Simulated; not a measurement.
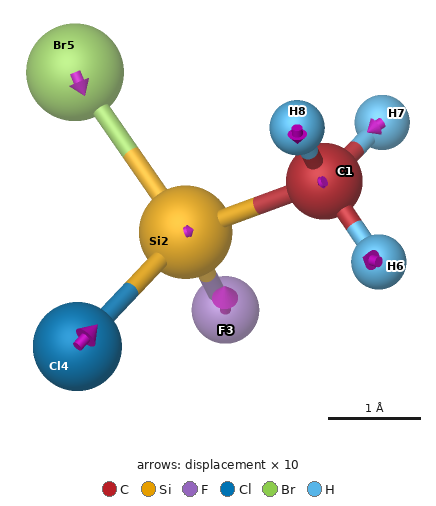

A relaxation of CH3BrClFSi. The starting structure is drawn; purple arrows show the displacements, 10 times their true length. The two geometries are superimposed by the best rigid fit.

The picture is a ball-and-stick view, seen at a tilt.

The start comes from PBE-D4/def2-SVP.

Method: RKS PBE0-D4/def2-TZVP. Settings: force threshold 0.005 eV/Å; at most 150 steps.

### What happened in the run?

The largest move after the best rigid fit is that of F3, 0.048 Å. Largest moves by element: F 0.048 Å, Cl 0.036 Å, Br 0.028 Å, H 0.025 Å, Si 0.010 Å, C 0.009 Å. Among the contacts that change: Si2–F3 1.631 → 1.586 Å, Si2–Cl4 2.065 → 2.035 Å, Si2–Br5 2.224 → 2.201 Å, C1–Si2 1.857 → 1.838 Å. Over 5 geometry steps the energy falls by 0.066 eV. Largest force component: 1.2 eV/Å at the start, 0.0015 eV/Å at the end. The run took about 110 core-seconds on a shared host.
